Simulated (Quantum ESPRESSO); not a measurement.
# Pd (Palladium): electron-phonon coupling, part 2 of 3

Aim: phonons of metallic Pd (Palladium) and how strongly they couple to the electrons.

Quantum ESPRESSO 7.5; DFT PBEsol, scalar-relativistic, plane waves, PseudoDojo norm-conserving pseudopotentials.

So far. Step 2 (A first look): No gap opens on this mesh, so smearing is kept; the start stands at -2.4 GPa. Step 4 (Ground state): The cell stands at 0.019 GPa, close enough for phonons. The relaxed cell has a = 3.872 Å (conventional setting).

In doubt: a PseudoDojo file used here is known to give poor structures and forces, which bears on pressures, cells, forces and phonons.

### Step 7. Phonons on a q mesh

Linear response treats each wavevector in the unit cell, with no supercell; the 4×4×4 mesh fixes the range of the force constants to be had. The change of the potential is kept for the electron-phonon matrix elements.

ph.in reads:

```
phonons
&INPUTPH
  prefix          = 'x'
  outdir          = './tmp'
  fildyn          = 'x.dyn'
  tr2_ph          = 1.0d-18
  alpha_mix(1)    = 0.4
  nmix_ph         = 8
  ldisp           = .true.
  nq1             = 4
  nq2             = 4
  nq3             = 4
  electron_phonon = 'interpolated'
  fildvscf        = 'dvscf'
  el_ph_sigma     = 0.005
  el_ph_nsigma    = 10
/
```

Launch:

```bash
> OMP_NUM_THREADS=1 mpirun -n 4 ph.x -nk 4 -in ph.in > ph.out
```

Numbers of over 12 decimals in the logs are rounded to 6 here.

The log of the run:

```text
[banners, grids, parts of the stress and lines that vanish by symmetry left out]
[banner, memory and clock lines left out]
Program PHONON v.7.5

     ./tmp/x.save/

     IMPORTANT: XC functional enforced from input :
     Exchange-correlation= PBESOL
                           (   1   4  10   8   0   0   0)
     Any further DFT definition will be discarded
     Please, verify this is what you really want

     G-vector sticks info

     Reading collected, re-writing distributed wavefunctions in ./tmp/

     Dynamical matrices for ( 4, 4, 4)  uniform grid of q-points
     (   8 q-points):
       N         xq(1)         xq(2)         xq(3)
       1   0.000000000   0.000000000   0.000000000
       2   0.176776695   0.176776695  -0.176776695
[...]
Number and degeneracy of irreps per q-point
       N         xq(1)         xq(2)         xq(3)   N irreps
       1   0.000000000   0.000000000   0.000000000       1
        3
       2   0.176776695   0.176776695  -0.176776695       2
        1   2
[...]
1   2
[...]
1   2
[...]
No degeneracy
[...]
No degeneracy
       7  -0.707106781   0.000000000   0.000000000       2
        1   2
       8  -0.707106781   0.353553391   0.000000000       2
        1   2

     Saving dvscf to file. Distribute only q points, not irreducible representations.

     Calculation of q =    0.0000000   0.0000000   0.0000000

     phonons

     bravais-lattice index     =            0
     lattice parameter (alat)  =       5.1738  a.u.
     unit-cell volume          =      97.9303 (a.u.)^3
     number of atoms/cell      =            1
     number of atomic types    =            1
     kinetic-energy cut-off    =      82.0000  Ry
     charge density cut-off    =     328.0000  Ry
     convergence threshold     =      1.0E-18
     beta                      =       0.4000
     number of iterations used =            8
     Exchange-correlation= PBESOL
                           (   1   4  10   8   0   0   0)

     celldm(1)=    5.17381  celldm(2)=    0.00000  celldm(3)=    0.00000
     celldm(4)=    0.00000  celldm(5)=    0.00000  celldm(6)=    0.00000

     crystal axes: (cart. coord. in units of alat)
               a(1) = (  0.0000  0.7071  0.7071 )
               a(2) = (  0.7071  0.0000  0.7071 )
               a(3) = (  0.7071  0.7071  0.0000 )

     reciprocal axes: (cart. coord. in units 2 pi/alat)
               b(1) = ( -0.7071  0.7071  0.7071 )
               b(2) = (  0.7071 -0.7071  0.7071 )
               b(3) = (  0.7071  0.7071 -0.7071 )

     Atoms inside the unit cell:

     Cartesian axes

     site n.  atom      mass           positions (alat units)
        1  Pd    106.4200   tau(    1) = (    0.00000    0.00000    0.00000  )

     Computing dynamical matrix for
                    q = (   0.0000000   0.0000000   0.0000000 )

     49 Sym.Ops. (with q -> -q+G )

     G cutoff =  222.4004  (   9841 G-vectors)     FFT grid: ( 30, 30, 30)

     number of k points=   145  Marzari-Vanderbilt smearing, width (Ry)=  0.0200

     PseudoPot. # 1 for Pd read from file:
     ./pseudo/Pd.upf
     Pseudo is Norm-conserving + core correction, Zval = 18.0

     Mode symmetry, O_h (m-3m)  point group:

     Atomic displacements:
     There are    1 irreducible representations

     Representation     1      3 modes -  To be done

     Alpha used in Ewald sum =   2.8000

     Representation #   1 modes #   1   2   3

     Self-consistent Calculation
      iter #   1   av.it.:   8.2
      thresh= 1.000E-02 alpha_mix =  0.400 |ddv_scf|^2 =  1.747E-05
      iter #   2   av.it.:  10.8
      thresh= 4.179E-04 alpha_mix =  0.400 |ddv_scf|^2 =  1.949E-06
[...]
End of self-consistent calculation

     Convergence has been achieved

     Number of q in the star =    1
     List of q in the star:
[...]
Diagonalizing the dynamical matrix

     q = (    0.000000000   0.000000000   0.000000000 )

 **************************************************************************
     freq (    1) =      -0.635697 [THz] =     -21.204574 [cm-1]
     freq (    2) =      -0.635697 [THz] =     -21.204574 [cm-1]
     freq (    3) =      -0.635697 [THz] =     -21.204574 [cm-1]
 **************************************************************************

     Mode symmetry, O_h (m-3m)  point group:

     freq (   1-   3) =        -21.2  [cm-1]   --> T_1u G_15  G_4- I
     Electron-phonon interaction  ...

     [... narrower broadenings left out ...]
     Gaussian Broadening:   0.020 Ry, ngauss=   0
     DOS = 12.984059 states/spin/Ry/Unit Cell at Ef= 20.121621 eV
     lambda(    1)= -0.0096   gamma=    0.05 GHz
     lambda(    2)= -0.0089   gamma=    0.04 GHz
     lambda(    3)= -0.0096   gamma=    0.05 GHz
     [... wider broadenings left out ...]

     Number of q in the star =    1
     List of q in the star:
[...]
Calculation of q =    0.1767767   0.1767767  -0.1767767
     [... set-up and bands at k+q left out ...]

     Mode symmetry, C_3v (3m)   point group:

     Atomic displacements:
     There are    2 irreducible representations

     Representation     1      1 modes -  To be done

[...]
Message from routine init_vloc:
     Interpolation table for Vloc re-allocated

     Alpha used in Ewald sum =   2.8000

     Representation #   1 mode #   1

     Self-consistent Calculation

[...]
[... iterations left out ...]
[...]
End of self-consistent calculation

     Convergence has been achieved

     Representation #   2 modes #   2   3

[...]
[... iterations left out ...]
[...]
Convergence has been achieved

[...]
Diagonalizing the dynamical matrix

     q = (    0.176776695   0.176776695  -0.176776695 )

[...]
freq (    1) =       2.031066 [THz] =      67.749058 [cm-1]
     freq (    2) =       2.031066 [THz] =      67.749058 [cm-1]
     freq (    3) =       4.984801 [THz] =     166.275063 [cm-1]
[...]
Mode symmetry, C_3v (3m)   point group:

     freq (   1-   2) =         67.7  [cm-1]   --> E    L_3
     freq (   3-   3) =        166.3  [cm-1]   --> A_1  L_1
     Electron-phonon interaction  ...

     [... narrower broadenings left out ...]
     Gaussian Broadening:   0.020 Ry, ngauss=   0
     DOS = 12.984059 states/spin/Ry/Unit Cell at Ef= 20.121621 eV
     lambda(    1)=  0.1711   gamma=    8.75 GHz
     lambda(    2)=  0.1712   gamma=    8.76 GHz
     lambda(    3)=  0.0479   gamma=   14.74 GHz
     [... wider broadenings left out ...]

[...]
[... set-up and bands at k+q left out ...]

     Mode symmetry, D_3d (-3m)  point group:

[...]
Representation #   1 mode #   1

[...]
Convergence has been achieved

     Representation #   2 modes #   2   3

[...]
Convergence has been achieved

[...]
q = (   -0.353553391  -0.353553391   0.353553391 )

[...]
freq (    1) =       3.368554 [THz] =     112.362854 [cm-1]
     freq (    2) =       3.368554 [THz] =     112.362854 [cm-1]
     freq (    3) =       7.100842 [THz] =     236.858578 [cm-1]
[...]
Mode symmetry, D_3d (-3m)  point group:

     freq (   1-   2) =        112.4  [cm-1]   --> E_u  L_3'
     freq (   3-   3) =        236.9  [cm-1]   --> A_2u L_2'
[...]
lambda(    1)=  0.0772   gamma=   10.86 GHz
     lambda(    2)=  0.0766   gamma=   10.78 GHz
     lambda(    3)=  0.0220   gamma=   13.76 GHz
[...]
Mode symmetry, C_4v (4mm)  point group:

[...]
Convergence has been achieved

     Representation #   2 modes #   2   3

[...]
Convergence has been achieved

[...]
q = (    0.353553391   0.000000000   0.000000000 )

[...]
freq (    1) =       3.158030 [THz] =     105.340554 [cm-1]
     freq (    2) =       3.158030 [THz] =     105.340554 [cm-1]
     freq (    3) =       4.874520 [THz] =     162.596492 [cm-1]
[...]
Mode symmetry, C_4v (4mm)  point group:

     freq (   1-   2) =        105.3  [cm-1]   --> E    G_5 D_5
     freq (   3-   3) =        162.6  [cm-1]   --> A_1  G_1 D_1
[...]
lambda(    1)=  0.0784   gamma=    9.69 GHz
     lambda(    2)=  0.0790   gamma=    9.77 GHz
     lambda(    3)=  0.0915   gamma=   26.95 GHz
[...]
Mode symmetry, C_s (m)     point group:

[...]
Convergence has been achieved

[...]
Convergence has been achieved

[...]
Convergence has been achieved

[...]
q = (   -0.176776695  -0.530330086   0.530330086 )

[...]
freq (    1) =       4.047749 [THz] =     135.018380 [cm-1]
     freq (    2) =       4.474022 [THz] =     149.237294 [cm-1]
     freq (    3) =       6.490111 [THz] =     216.486784 [cm-1]
[...]
Mode symmetry, C_s (m)     point group:

     freq (   1-   1) =        135.0  [cm-1]   --> A''
     freq (   2-   2) =        149.2  [cm-1]   --> A'
     freq (   3-   3) =        216.5  [cm-1]   --> A'
[...]
lambda(    1)=  0.0828   gamma=   16.82 GHz
     lambda(    2)=  0.1293   gamma=   32.09 GHz
     lambda(    3)=  0.0315   gamma=   16.47 GHz
[...]
Mode symmetry, C_2v (mm2)  point group:

[...]
Convergence has been achieved

[...]
Convergence has been achieved

[...]
Convergence has been achieved

[...]
q = (    0.000000000  -0.353553391   0.353553391 )

[...]
freq (    1) =       2.919576 [THz] =      97.386571 [cm-1]
     freq (    2) =       4.526997 [THz] =     151.004373 [cm-1]
     freq (    3) =       6.072095 [THz] =     202.543281 [cm-1]
[...]
Mode symmetry, C_2v (mm2)  point group:

     freq (   1-   1) =         97.4  [cm-1]   --> B_1  D_3  S_3
     freq (   2-   2) =        151.0  [cm-1]   --> B_2  D_4  S_4
     freq (   3-   3) =        202.5  [cm-1]   --> A_1  D_1  S_1
[...]
lambda(    1)=  0.2068   gamma=   21.86 GHz
     lambda(    2)=  0.0850   gamma=   21.61 GHz
     lambda(    3)=  0.0424   gamma=   19.36 GHz
[...]
Calculation of q =   -0.7071068   0.0000000   0.0000000
     [... set-up and bands at k+q left out ...]

     Mode symmetry, D_4h(4/mmm) point group:

     Atomic displacements:
     There are    2 irreducible representations

[...]
Alpha used in Ewald sum =   2.8000

     Representation #   1 mode #   1

[...]
Convergence has been achieved

     Representation #   2 modes #   2   3

[...]
Convergence has been achieved

[...]
Diagonalizing the dynamical matrix

     q = (   -0.707106781   0.000000000   0.000000000 )

[...]
freq (    1) =       4.776058 [THz] =     159.312138 [cm-1]
     freq (    2) =       4.776058 [THz] =     159.312138 [cm-1]
     freq (    3) =       6.866171 [THz] =     229.030824 [cm-1]
[...]
Mode symmetry, D_4h(4/mmm) point group:

     freq (   1-   2) =        159.3  [cm-1]   --> E_u  X_5' M_5'
     freq (   3-   3) =        229.0  [cm-1]   --> A_2u X_4' M_4'
     Electron-phonon interaction  ...

     [... narrower broadenings left out ...]
     Gaussian Broadening:   0.020 Ry, ngauss=   0
     DOS = 12.984059 states/spin/Ry/Unit Cell at Ef= 20.121621 eV
     lambda(    1)=  0.0844   gamma=   23.87 GHz
     lambda(    2)=  0.0854   gamma=   24.16 GHz
     lambda(    3)=  0.0451   gamma=   26.34 GHz
     [... wider broadenings left out ...]

[...]
Calculation of q =   -0.7071068   0.3535534   0.0000000
     [... set-up and bands at k+q left out ...]

     Mode symmetry, D_2d (-42m) point group:

     Atomic displacements:
     There are    2 irreducible representations

     Representation     1      1 modes -  To be done

     Representation     2      2 modes -  To be done

     Alpha used in Ewald sum =   2.8000

     Representation #   1 mode #   1

     Self-consistent Calculation

[...]
[... iterations left out ...]
[...]
End of self-consistent calculation

     Convergence has been achieved

     Representation #   2 modes #   2   3

     Self-consistent Calculation

      iter #   1   av.it.:   9.1
      thresh= 1.000E-02 alpha_mix =  0.400 |ddv_scf|^2 =  2.508E-04

      [... iterations left out ...]
      iter #  11   av.it.:  12.1
      thresh= 2.023E-10 alpha_mix =  0.400 |ddv_scf|^2 =  1.105E-20

     End of self-consistent calculation

     Convergence has been achieved

     Number of q in the star =    6
     List of q in the star:
[...]
Diagonalizing the dynamical matrix

     q = (   -0.707106781   0.353553391   0.000000000 )

 **************************************************************************
     freq (    1) =       4.358380 [THz] =     145.379909 [cm-1]
     freq (    2) =       5.751434 [THz] =     191.847202 [cm-1]
     freq (    3) =       5.751434 [THz] =     191.847202 [cm-1]
 **************************************************************************

     Mode symmetry, D_2d (-42m) point group:

     freq (   1-   1) =        145.4  [cm-1]   --> B_2  X_3  W_2
     freq (   2-   3) =        191.8  [cm-1]   --> E    X_5  W_3
     Electron-phonon interaction  ...

     [... narrower broadenings left out ...]
     Gaussian Broadening:   0.020 Ry, ngauss=   0
     DOS = 12.984059 states/spin/Ry/Unit Cell at Ef= 20.121621 eV
     lambda(    1)=  0.1466   gamma=   34.52 GHz
     lambda(    2)=  0.0535   gamma=   21.92 GHz
     lambda(    3)=  0.0536   gamma=   22.00 GHz
     [... wider broadenings left out ...]

     Number of q in the star =    6
     List of q in the star:
[...]
5   0.353553391  -0.000000000  -0.707106781
          6  -0.353553391   0.000000000   0.707106781


[key lines of the parts left out:]
the Fermi energy is    20.1342 ev
```

Wall time 68 min (4 MPI ranks of Arm Neoverse V1, shared host).

This step gave:

| Item | Value |
| --- | --- |
| largest acoustic frequency at the zone centre before the sum rule | -21.2 cm⁻¹ |
| lowest mode on the q mesh (acoustic ones at the zone centre apart) | 67.75 cm⁻¹ |

Frequencies (cm⁻¹) at each irreducible wavevector; negative means imaginary. Frequencies by wavevector:

```csv
q (fractions),star,mode 1,mode 2,mode 3
0 0 0,1,-21.2,-21.2,-21.2
0 0 0.25,8,67.75,67.75,166.3
0 0 -0.5,4,112.4,112.4,236.9
0 0.25 0.25,6,105.3,105.3,162.6
0 0.25 -0.5,24,135,149.2,216.5
0 0.25 -0.25,12,97.39,151,202.5
0 -0.5 -0.5,3,159.3,159.3,229
0.25 -0.5 -0.25,6,145.4,191.8,191.8
```

Couplings of single modes at a Gaussian broadening of 0.02 Ry, as ph.x prints them; it sets λ to zero for modes under 20 cm⁻¹. Mode couplings:

```csv
q (fractions),mode,frequency (cm⁻¹),λ,linewidth γ (GHz)
0 0 0.25,1,67.75,0.1711,8.75
0 0 0.25,2,67.75,0.1712,8.76
0 0 0.25,3,166.3,0.0479,14.74
0 0 -0.5,1,112.4,0.0772,10.86
0 0 -0.5,2,112.4,0.0766,10.78
0 0 -0.5,3,236.9,0.022,13.76
0 0.25 0.25,1,105.3,0.0784,9.69
0 0.25 0.25,2,105.3,0.079,9.77
0 0.25 0.25,3,162.6,0.0915,26.95
0 0.25 -0.5,1,135,0.0828,16.82
0 0.25 -0.5,2,149.2,0.1293,32.09
0 0.25 -0.5,3,216.5,0.0315,16.47
0 0.25 -0.25,1,97.39,0.2068,21.86
0 0.25 -0.25,2,151,0.085,21.61
0 0.25 -0.25,3,202.5,0.0424,19.36
0 -0.5 -0.5,1,159.3,0.0844,23.87
0 -0.5 -0.5,2,159.3,0.0854,24.16
0 -0.5 -0.5,3,229,0.0451,26.34
0.25 -0.5 -0.25,1,145.4,0.1466,34.52
0.25 -0.5 -0.25,2,191.8,0.0535,21.92
0.25 -0.5 -0.25,3,191.8,0.0536,22
```

The acoustic modes at Γ come out as far as 21.2 cm⁻¹ from zero, where they should vanish, a sizeable error of basis and grid or of the response kernel of this functional.

### Step 8. Fourier transform to real space

The dynamical matrices of the mesh are Fourier-transformed to force constants in real space.

q2r.in reads:

```
&INPUT
  fildyn = 'x.dyn'
  zasr   = 'crystal'
  flfrc  = 'x.fc'
  la2F   = .true.
/
```

Launch:

```bash
> q2r.x < q2r.in > q2r.out
```

The log of the run:

```text
[banners, grids, parts of the stress and lines that vanish by symmetry left out]
[banner, memory and clock lines left out]
Program Q2R v.7.5

  reading grid info from file x.dyn0

  reading force constants from file x.dyn1
  Dielectric Tensor not found
  nqs=            1
 q=   0.00000000  0.00000000  0.00000000
  reading force constants from file x.dyn2
  nqs=            8
 q=   0.17677670  0.17677670 -0.17677670
[...]
reading force constants from file x.dyn7
  nqs=            3
[...]
reading force constants from file x.dyn8
  nqs=            6
[...]
q=   0.35355339 -0.00000000 -0.70710678
 q=  -0.35355339  0.00000000  0.70710678

      q-space grid ok, #points =   64

      fft-check success (sum of imaginary terms < 10^-12)

   Preparing gamma for a2F

 Broadening =      0.005
      q-space grid ok, #points =   64

      fft-check success (sum of imaginary terms < 10^-12)

 Broadening =      0.010
[...]
Broadening =      0.045
      q-space grid ok, #points =   64

      fft-check success (sum of imaginary terms < 10^-12)

 Broadening =      0.050
      q-space grid ok, #points =   64

      fft-check success (sum of imaginary terms < 10^-12)
```

Elapsed: 0.5 s, on 1 thread.

### Step 9. Dispersion

From the force constants any wavevector is cheap; points of the mesh come back as solved, but for the sum rule and, in polar crystals, the LO-TO term at Γ; the rest is interpolation.

matdyn.in reads:

```
&INPUT
  asr              = 'crystal'
  flfrc            = 'x.fc'
  flfrq            = 'x.freq'
  flvec            = 'x.modes'
  q_in_band_form   = .true.
  q_in_cryst_coord = .true.
/
8
  0.0000000   0.0000000   0.0000000  12  ! GAMMA
  0.5000000  -0.0000000   0.5000000  12  ! X
  0.6250000   0.2500000   0.6250000   1  ! U
  0.3750000   0.3750000   0.7500000  12  ! K
  0.0000000   0.0000000   0.0000000  12  ! GAMMA
  0.5000000   0.5000000   0.5000000  12  ! L
  0.5000000   0.2500000   0.7500000  12  ! W
  0.5000000  -0.0000000   0.5000000   1  ! X
```

Launch:

```bash
> matdyn.x -in matdyn.in > matdyn.out
```

The log of the run:

```text
[banner, memory and clock lines left out]
Program MATDYN v.7.5

 mass for atomic type   1 not given; uses mass from file x.fc
 Norm of the difference between old and new effective charges:    0.000000

 Norm of the difference between old and new force-constants:   0.000784106

     Message from routine matdyn:
     Z* not found in file x.fc, TO-LO splitting at q=0 will be absent!
     Message from routine matdyn:
     Z* not found in file x.fc, TO-LO splitting at q=0 will be absent!

Note: The following floating-point exceptions are signalling: IEEE_UNDERFLOW_FLAG
```

Wall time 0.46 s (1 thread).

Read from the output:

| Quantity | Value |
| --- | --- |
| lowest frequency on the path | 0 cm⁻¹ |
| mean frequency | 150.1 cm⁻¹ |
| Debye temperature (second moment) | 293 K |
| logarithmic mean frequency | 140.9 cm⁻¹ |

Matdyn.x, sum rule crystal. The phonon branches at the labelled points (cm⁻¹):

```csv
point,branch 1,branch 2,branch 3
Γ,0,0,0
X,159,159,229
U,143,180,207
jump to K,143,180,207
Γ,0,0,0
L,112,112,237
W,145,192,192
X,159,159,229
```

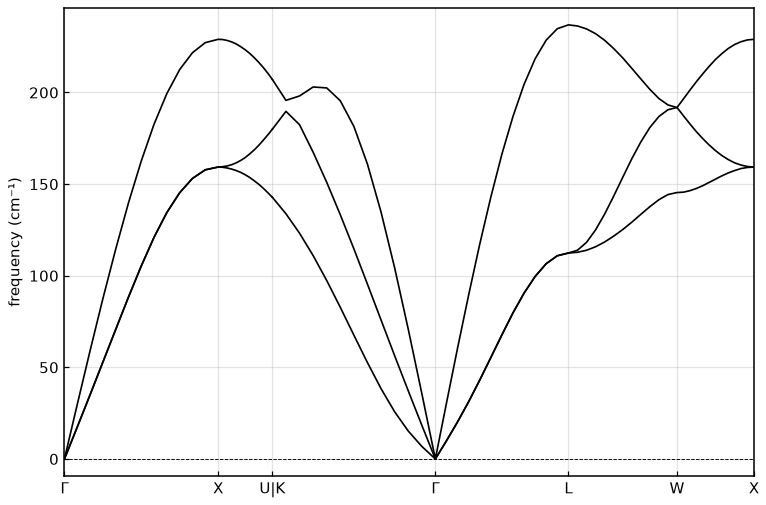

Phonon branches along the path.

Lowest modes at the softest wavevector of the mesh; phase exp(i q.(R + tau)). Modes at q = (0.250, 0.250, 0.250):

```csv
mode,frequency (cm⁻¹)
1,67.7
2,67.7
3,166.3
```

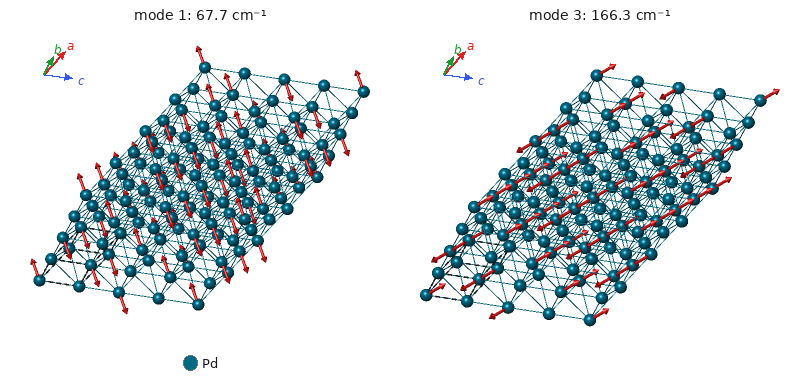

Displacement patterns of modes 1 and 3 at q = (0.250, 0.250, 0.250); arrows are exaggerated. 4×4×4 cells are drawn. The axes are those of the cell as run, not the conventional ones. Some periodic images of atoms are drawn too.

Force constants by pair (phonopy on the run's constants); pairs near half the supercell's span include their periodic images. Pair force constants, by row:

```csv
atom,neighbour,distance (Å),third of the trace (eV/Å²),along the pair's line (eV/Å²)
Pd1,itself,0,9.715,–
Pd1,Pd,2.738,-0.8104,-2.76
Pd1,Pd,3.872,-0.0454,-0.1199
Pd1,Pd,4.742,-0.0224,-0.1025
Pd1,Pd,5.476,0.1122,0.2815
Pd1,Pd,6.122,0.0137,0.0175
Pd1,Pd,6.706,0.0075,0.0075
```

Harmonic mean-square displacement, third of the trace. Mean-square displacements:

```csv
T (K),Pd1 U_eq (Å²)
0,0.00124
100,0.00222
300,0.00574
600,0.01129
```

Mode patterns, pair constants, displacements and means over the zone were worked out by phonopy from the force constants of q2r.x.

All branches are real along the path.

(Continued in part 3 of 3.)

[Host names and launcher messages were left out of these logs when they were recorded.]

[Logs are printed without paths, hosts, clocks, repeated set-up lines and the standing remarks that a program may print on its own settings, such as how far it seeks lower states.]

[Hosts, paths, dates, database ids (printed as entryN), source tags and the programs' standing remarks are cut or masked in the printed files.]
